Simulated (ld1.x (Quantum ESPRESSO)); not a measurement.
# Pseudopotential generation for Pr: TM, PBE

Aim: build the potential from the settings below, then test how well it stands in for the atom: other configurations, scattering, ghost states and the plane-wave cutoff that it needs.

The numbers are computed with ld1.x (Quantum ESPRESSO) 7.5 (PBE, scalar-relativistic, spin-unpolarised reference atom).

**1. Starting point**

The settings as typed:

- element: praseodymium (Pr, Z = 59)
- type: norm-conserving Troullier–Martins (Kleinman–Bylander form)
- frozen core: [Xe] 4f2
- valence charge: 3
- reference configuration: 5d1 6s2 6p0
- partial waves: 6p (bound, empty): rc 3.35 bohr; 5d (bound): rc 2.40 bohr; 6s (bound): rc 3.30 bohr
- local potential: the s channel
- core correction: not asked for

**2. Generation**

Contents of Pr.in:

```
 &input
   title='Pr', zed=59., rel=1, dft='PBE', iswitch=3,
   config='[Xe] 4f2 5d1 6s2 6p0',
   nld=3, rlderiv=3.65, eminld=-2.0, emaxld=5.0, deld=0.02
 /
 &inputp
   pseudotype=2, tm=.true., lloc=0,
   nlcc=.false.,
   file_pseudopw='Pr.UPF', file_wfcaegen='ae.wfc', file_wfcncgen='nc.wfc', file_beta='beta', file_chi='chi'
 /
3
6P  2  1   0.00   0.00  3.35  3.35  0.0
5D  3  2   1.00   0.00  2.40  2.40  0.0
6S  1  0   2.00   0.00  3.30  3.30  0.0
 &test
   configts(1)='5d1 6s2 6p0'
 /
```

On the command line:

```bash
$ ld1.x < Pr.in > Pr.out
```

Output in Pr.out (without the banner and most projector matrices):

```text
     Program LD1 v.7.5
     --------------------------- All-electron run ----------------------------

     Pr
     scalar relativistic calculation

     atomic number is 59.00
     dft =PBE   lsd =0 sic =0 latt =0  beta=0.20 tr2=1.0E-14
     Exchange-correlation= PBE
                           (   1   4   3   4   0   0   0)
     mesh =1255 r(mesh) =  99.23220 a.u. xmin = -7.00 dx = 0.01250
     1 Ry =  13.60569312 eV, c = 137.03599908

     n l     nl                  e(Ry)          e(Ha)          e(eV)
     1 0     1S 1( 2.00)     -3073.9683     -1536.9842    -41823.4695
     2 0     2S 1( 2.00)      -494.9273      -247.4636     -6733.8284
     2 1     2P 1( 6.00)      -442.8682      -221.4341     -6025.5284
     3 0     3S 1( 2.00)      -107.2161       -53.6080     -1458.7493
     3 1     3P 1( 6.00)       -90.7309       -45.3654     -1234.4562
     4 0     4S 1( 2.00)       -21.7085       -10.8542      -295.3588
     4 1     4P 1( 6.00)       -16.3116        -8.1558      -221.9301
     3 2     3D 1(10.00)       -67.5931       -33.7966      -919.6515
     5 0     5S 1( 2.00)        -3.0993        -1.5496       -42.1678
     5 1     5P 1( 6.00)        -1.7619        -0.8810       -23.9724
     4 2     4D 1(10.00)        -8.5902        -4.2951      -116.8757
     4 3     4F 1( 2.00)        -0.4568        -0.2284        -6.2157
     5 2     5D 1( 1.00)        -0.2205        -0.1102        -2.9999
     6 0     6S 1( 2.00)        -0.2798        -0.1399        -3.8070
     6 1     6P 1( 0.00)        -0.0988        -0.0494        -1.3448

     final scf error:  9.4E-15 reached in  36 iterations

     Etot =  -18474.584738 Ry,   -9237.292369 Ha, -251359.530519 eV

     Ekin =   19622.749488 Ry,    9811.374744 Ha,  266981.107767 eV
     Encl =  -44797.600851 Ry,  -22398.800426 Ha, -609502.409832 eV
     Eh   =    7131.139423 Ry,    3565.569712 Ha,   97024.094613 eV
     Exc  =    -430.872798 Ry,    -215.436399 Ha,   -5862.323068 eV

     normalization and overlap integrals

     s(1S/1S) =  1.000000  <r> =   0.0241  <r2> =    0.0008  r(max) =   0.0153
     s(2S/2S) =  1.000000  <r> =   0.1031  <r2> =    0.0125  r(max) =   0.0872
     s(2P/2P) =  1.000000  <r> =   0.0906  <r2> =    0.0100  r(max) =   0.0705
     s(3S/3S) =  1.000000  <r> =   0.2724  <r2> =    0.0847  r(max) =   0.2491
     s(3P/3P) =  1.000000  <r> =   0.2705  <r2> =    0.0848  r(max) =   0.2429
     s(4S/4S) =  1.000000  <r> =   0.6214  <r2> =    0.4355  r(max) =   0.5755
     s(4P/4P) =  1.000000  <r> =   0.6577  <r2> =    0.4916  r(max) =   0.6050
     s(3D/3D) =  1.000000  <r> =   0.2475  <r2> =    0.0722  r(max) =   0.2014
     s(5S/5S) =  1.000000  <r> =   1.4815  <r2> =    2.4656  r(max) =   1.3297
     s(5P/5P) =  1.000000  <r> =   1.7199  <r2> =    3.3545  r(max) =   1.5068
     s(4D/4D) =  1.000000  <r> =   0.7229  <r2> =    0.6059  r(max) =   0.6360
     s(4F/4F) =  1.000000  <r> =   1.0472  <r2> =    1.4535  r(max) =   0.6770
     s(5D/5D) =  1.000000  <r> =   2.9168  <r2> =   10.3432  r(max) =   2.1116
     s(6S/6S) =  1.000000  <r> =   4.2800  <r2> =   20.7596  r(max) =   3.6600
     s(6P/6P) =  1.000000  <r> =   5.8665  <r2> =   39.5282  r(max) =   4.8185

     ------------------------ End of All-electron run ------------------------

     --------------------- Generating NC pseudopotential ---------------------

      Generating local pot.: lloc=0, matching radius rcloc =   3.3000

      Wfc   6P  rcut= 3.312  Using Troullier-Martins method

      Wfc   5D  rcut= 2.393  Using Troullier-Martins method

     ------------------- End of pseudopotential generation -------------------

     [... the all-electron block is printed once more ...]


     Computing logarithmic derivative in   3.63727
     Computing logarithmic derivative in   3.63727
     Computing the partial wave expansion
       no projector for channel:   0
     R is outside the sphere for l=    1 j= 0.00
     R is outside the sphere for l=    2 j= 0.00

     ---------------------- Testing the pseudopotential ----------------------

     Pr
     scalar relativistic calculation

     atomic number is 59.00   valence charge is  3.00
     dft =PBE   lsd =0 sic =0 latt =0  beta=0.20 tr2=1.0E-14
     mesh =1255 r(mesh) =  99.23220 xmin = -7.00 dx = 0.01250

     n l     nl             e AE (Ry)        e PS (Ry)    De AE-PS (Ry)
     3 2     5D   1( 1.00)       -0.22049       -0.22049       -0.00000
     1 0     6S   1( 2.00)       -0.27981       -0.27981        0.00000
     2 1     6P   1( 0.00)       -0.09884       -0.09884       -0.00000

     eps = 6.3E-15  iter = 30

     Etot =  -18474.584738 Ry,   -9237.292369 Ha, -251359.530519 eV
     Etotps =    -2.630415 Ry,      -1.315208 Ha,     -35.788622 eV

     Ekin =       1.862609 Ry,       0.931305 Ha,      25.342091 eV
     Encl =      -4.108650 Ry,      -2.054325 Ha,     -55.901027 eV
     Ehrt =       2.112610 Ry,       1.056305 Ha,      28.743526 eV
     Ecxc =      -0.897102 Ry,      -0.448551 Ha,     -12.205697 eV
     Epseu=      -1.599883 Ry,      -0.799941 Ha,     -21.767515 eV

     ---------------------- End of pseudopotential test ----------------------
```

Run time: 2.2 s. Hardware: 1 thread, shared host. This counts the later configuration tests of the new file too.

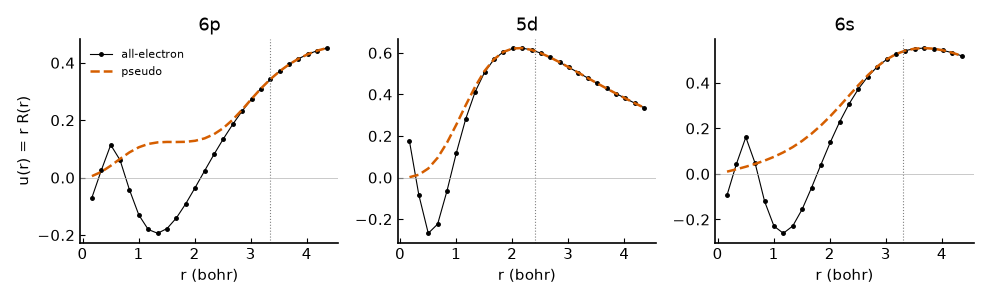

All-electron and pseudo partial waves (6p, 5d, 6s), with the matching radii dotted. The curves join 26 sampled radii, too few to resolve the innermost nodes.

**3. Transferability test**

Contents of Pr.test.in:

```
 &input
   title='Pr', zed=59., rel=1, dft='PBE', iswitch=2,
   config='[Xe] 4f2 5d1 6s2 6p0'
 /
 &test
   file_pseudo='Pr.UPF', nconf=8,
   configts(1)='5d1 6s2 6p0',
   configts(2)='5d1 6s1 6p0',
   configts(3)='5d1 6s0 6p0',
   configts(4)='5d1 6s1.5 6p0',
   configts(5)='5d1 6s1 6p1',
   configts(6)='5d1.5 6s1.5 6p0',
   configts(7)='5d1 6s0 6p2',
   configts(8)='5d1 6s0 6p1'
 /
```

On the command line:

```bash
$ ld1.x < Pr.test.in > Pr.test.out
```

Pr.test.out, the pseudopotential blocks:

```text
     ---------------------- Testing the pseudopotential ----------------------

     Pr
     scalar relativistic calculation

     atomic number is 59.00   valence charge is  3.00
     dft =PBE   lsd =0 sic =0 latt =0  beta=0.20 tr2=1.0E-14
     mesh =1255 r(mesh) =  99.23220 xmin = -7.00 dx = 0.01250

     n l     nl             e AE (Ry)        e PS (Ry)    De AE-PS (Ry)
     3 2     5D   1( 1.00)       -0.22049       -0.22049       -0.00000
     1 0     6S   1( 2.00)       -0.27981       -0.27981        0.00000
     2 1     6P   1( 0.00)       -0.09884       -0.09884       -0.00000

     eps = 6.5E-15  iter = 30

     Etot =  -18474.584738 Ry,   -9237.292369 Ha, -251359.530520 eV
     Etotps =    -2.630415 Ry,      -1.315208 Ha,     -35.788622 eV

     Ekin =       1.862609 Ry,       0.931305 Ha,      25.342091 eV
     Encl =      -4.108650 Ry,      -2.054325 Ha,     -55.901027 eV
     Ehrt =       2.112610 Ry,       1.056305 Ha,      28.743526 eV
     Ecxc =      -0.897102 Ry,      -0.448551 Ha,     -12.205697 eV
     Epseu=      -1.599883 Ry,      -0.799941 Ha,     -21.767515 eV

     ---------------------- End of pseudopotential test ----------------------

     ---------------------- Testing the pseudopotential ----------------------

     Pr
     [...]
     n l     nl             e AE (Ry)        e PS (Ry)    De AE-PS (Ry)
     3 2     5D   1( 1.00)       -0.63059       -0.63205        0.00146
     1 0     6S   1( 1.00)       -0.63409       -0.63317       -0.00091
     2 1     6P   1( 0.00)       -0.40494       -0.40485       -0.00009

     eps = 3.0E-15  iter = 23

     Etot =  -18474.131358 Ry,   -9237.065679 Ha, -251353.361970 eV
     Etotps =    -2.176861 Ry,      -1.088430 Ha,     -29.617697 eV
     dEtot_ae =       0.453380 Ry
     dEtot_ps =       0.453555 Ry,   Delta E=      -0.000175 Ry

     [...]
     ---------------------- End of pseudopotential test ----------------------

     ---------------------- Testing the pseudopotential ----------------------

     Pr
     [...]
     n l     nl             e AE (Ry)        e PS (Ry)    De AE-PS (Ry)
     3 2     5D   1( 1.00)       -1.09992       -1.09153       -0.00839  !
     1 0     6S   1( 0.00)       -1.02816       -0.99412       -0.03405  !
     2 1     6P   1( 0.00)       -0.74981       -0.72613       -0.02369  !

     eps = 1.2E-15  iter =  8

     Etot =  -18473.303677 Ry,   -9236.651839 Ha, -251342.100802 eV
     Etotps =    -1.361502 Ry,      -0.680751 Ha,     -18.524182 eV
     dEtot_ae =       1.281061 Ry
     dEtot_ps =       1.268913 Ry,   Delta E=       0.012148 Ry

     [...]
     ---------------------- End of pseudopotential test ----------------------

     ---------------------- Testing the pseudopotential ----------------------

     Pr
     [...]
     n l     nl             e AE (Ry)        e PS (Ry)    De AE-PS (Ry)
     3 2     5D   1( 1.00)       -0.41734       -0.41808        0.00074
     1 0     6S   1( 1.50)       -0.45176       -0.45207        0.00031
     2 1     6P   1( 0.00)       -0.24618       -0.24655        0.00037

     eps = 6.0E-15  iter = 23

     Etot =  -18474.402370 Ry,   -9237.201185 Ha, -251357.049276 eV
     Etotps =    -2.447917 Ry,      -1.223958 Ha,     -33.305606 eV
     dEtot_ae =       0.182368 Ry
     dEtot_ps =       0.182498 Ry,   Delta E=      -0.000130 Ry

     [...]
     ---------------------- End of pseudopotential test ----------------------

     ---------------------- Testing the pseudopotential ----------------------

     Pr
     [...]
     n l     nl             e AE (Ry)        e PS (Ry)    De AE-PS (Ry)
     3 2     5D   1( 1.00)       -0.28820       -0.28776       -0.00043
     1 0     6S   1( 1.00)       -0.32702       -0.32613       -0.00089
     2 1     6P   1( 1.00)       -0.13770       -0.13810        0.00039

     eps = 9.3E-15  iter = 18

     Etot =  -18474.399562 Ry,   -9237.199781 Ha, -251357.011073 eV
     Etotps =    -2.445718 Ry,      -1.222859 Ha,     -33.275690 eV
     dEtot_ae =       0.185176 Ry
     dEtot_ps =       0.184697 Ry,   Delta E=       0.000479 Ry

     [...]
     ---------------------- End of pseudopotential test ----------------------

     ---------------------- Testing the pseudopotential ----------------------

     Pr
     [...]
     n l     nl             e AE (Ry)        e PS (Ry)    De AE-PS (Ry)
     3 2     5D   1( 1.50)       -0.18376       -0.18632        0.00256
     1 0     6S   1( 1.50)       -0.25886       -0.25795       -0.00091
     2 1     6P   1( 0.00)       -0.08769       -0.08733       -0.00036

     eps = 8.5E-15  iter = 18

     Etot =  -18474.551102 Ry,   -9237.275551 Ha, -251359.072873 eV
     Etotps =    -2.597696 Ry,      -1.298848 Ha,     -35.343451 eV
     dEtot_ae =       0.033636 Ry
     dEtot_ps =       0.032719 Ry,   Delta E=       0.000917 Ry

     [...]
     ---------------------- End of pseudopotential test ----------------------

     ---------------------- Testing the pseudopotential ----------------------

     Pr
     [...]
     n l     nl             e AE (Ry)        e PS (Ry)    De AE-PS (Ry)
     3 2     5D   1( 1.00)       -0.34946       -0.34662       -0.00284
     1 0     6S   1( 0.00)       -0.36713       -0.36202       -0.00512  !
     2 1     6P   1( 2.00)       -0.17063       -0.17028       -0.00035

     eps = 1.1E-15  iter = 11

     Etot =  -18474.206651 Ry,   -9237.103326 Ha, -251354.386386 eV
     Etotps =    -2.255566 Ry,      -1.127783 Ha,     -30.688538 eV
     dEtot_ae =       0.378087 Ry
     dEtot_ps =       0.374849 Ry,   Delta E=       0.003238 Ry

     [...]
     ---------------------- End of pseudopotential test ----------------------

     ---------------------- Testing the pseudopotential ----------------------

     Pr
     [...]
     n l     nl             e AE (Ry)        e PS (Ry)    De AE-PS (Ry)
     3 2     5D   1( 1.00)       -0.69405       -0.69088       -0.00317
     1 0     6S   1( 0.00)       -0.67905       -0.67100       -0.00805  !
     2 1     6P   1( 1.00)       -0.44713       -0.44653       -0.00060

     eps = 2.4E-15  iter = 13

     Etot =  -18473.900710 Ry,   -9236.950355 Ha, -251350.223847 eV
     Etotps =    -1.949918 Ry,      -0.974959 Ha,     -26.529983 eV
     dEtot_ae =       0.684028 Ry
     dEtot_ps =       0.680497 Ry,   Delta E=       0.003531 Ry

     [...]
     ---------------------- End of pseudopotential test ----------------------
```

Energies count from the reference configuration 5d1 6s2 6p0; the error is all-electron less pseudo.

| valence configuration | charge | ΔE all-electron (eV) | error AE − PS (meV) |
| --- | --- | --- | --- |
| 5d1 6s1 6p0 | +1 | 6.169 | -2.4 |
| 5d1 6s0 6p0 | +2 | 17.430 | +165 |
| 5d1 6s1.5 6p0 | +0.5 | 2.481 | -1.8 |
| 5d1 6s1 6p1 | 0 | 2.519 | +6.5 |
| 5d1.5 6s1.5 6p0 | 0 | 0.458 | +12 |
| 5d1 6s0 6p2 | 0 | 5.144 | +44 |
| 5d1 6s0 6p1 | +1 | 9.307 | +48 |

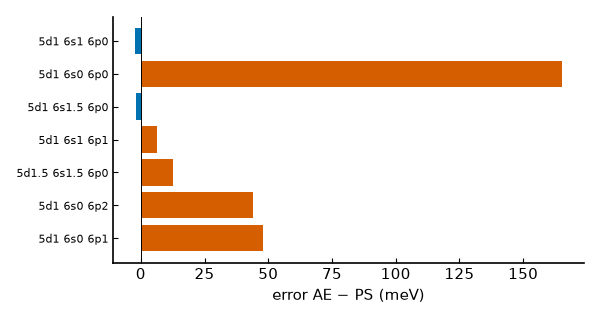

Error of the potential in each test configuration.

**4. Logarithmic derivatives**

Taken from the files of the generation run. The phase is arctan(r·u′/u) with u = r·R, unwrapped, with energies in Ry. A pole is an energy at which the radial function vanishes at the test radius. The pseudo phase is shifted by a multiple of π to meet the all-electron one at the reference energy. Levels narrower than the energy grid can be missing from the poles. The last column is the largest difference on the grid between −1 and +1 Ry.

| channel | radius (bohr) | reference (Ry) | poles AE | poles PS | window around the reference with phases within 0.05 rad (Ry) | largest difference near zero (rad) |
| --- | --- | --- | --- | --- | --- | --- |
| s | 3.64 | -0.28 | 1.11 | 0.92, 3.37 | below 1.2 | 0.033 |
| p | 3.64 | -0.10 | -1.72, 1.98 | 1.49 | -1.4 to 0.2 | 0.128 |
| d | 3.64 | -0.22 | 0.13, 3.58 | 0.15, 4.85 | below 0.8 | 0.067 |

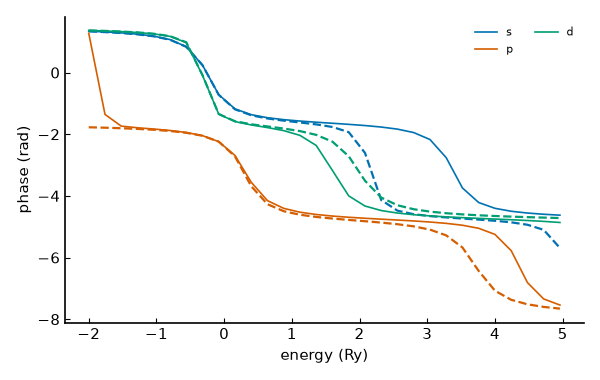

Phases by channel: all-electron solid, pseudo dashed.

**5. Cutoff and ghost test in a Bessel basis**

A separate test, outside the generator: the pseudo-atom's Hamiltonian at the reference potential is diagonalised in spherical Bessel functions j_l(qr) that vanish at 20 bohr, with q² up to the cutoff.

All-electron valence levels (Ry): 6p -0.0988, 5d -0.2205, 6s -0.2798. The lowest levels of each channel (Ry) by cutoff; the last column sums, over occupied levels, occupation times the distance from the level at 400 Ry. A positive value at high cutoff is not a bound level.

```tsv
cutoff (Ry)	p #1	p #2	d #1	s #1	f #1	Σ f·Δε (mRy)
8	-15.2385	-0.0939	-0.1861	-0.2796	0.0917	34.8
10	-17.3947	-0.0977	-0.2093	-0.2797	0.0917	11.5
12	-17.9467	-0.0986	-0.2178	-0.2797	0.0917	2.9
15	-18.0276	-0.0986	-0.2200	-0.2798	0.0917	0.5
18	-18.0501	-0.0986	-0.2204	-0.2798	0.0917	0.1
21	-18.1075	-0.0987	-0.2204	-0.2798	0.0917	0.1
400	-18.2514	-0.0988	-0.2205	-0.2798	0.0917	0.0
```

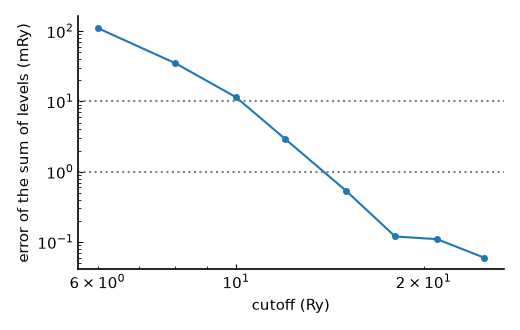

Occupation-weighted error of the valence levels against the cutoff; the dotted lines mark 10 and 1 mRy.

The sum stays within 10 mRy from 12 Ry and within 1 mRy from 15 Ry. The sum leaves out empty levels, which can need more. Ghost test: ghost state, bound below the all-electron valence or empty levels of the same l: p at -248.3 eV.

**6. Results**

| quantity | value |
| --- | --- |
| cutoffs for 10 and 1 mRy, occupied levels | 12 Ry and 15 Ry |
| bound ghosts | p at -248.32 eV |
| largest test error (AE − PS) | +165 meV, for 5d1 6s0 6p0 |
| largest phase difference near zero energy, channels read | 0.128 rad |

**Reading.** It has a bound ghost (p), a state that the atom doesn't have, and that rules the file out. The worst unpolarised test, 5d1 6s0 6p0, is off by 165 meV on 17.4 eV; by total energies transferability rates as poor. The potential is soft on the atom at that tolerance: the looser tolerance needs 12 Ry. The slowest occupied level is 5d: taken alone it needs 15 Ry to come within 1 mRy, against 8 Ry for 6s. Of the channels read, p scatters worst near zero energy, by up to 0.13 rad. All of this concerns the isolated atom, not yet a solid.
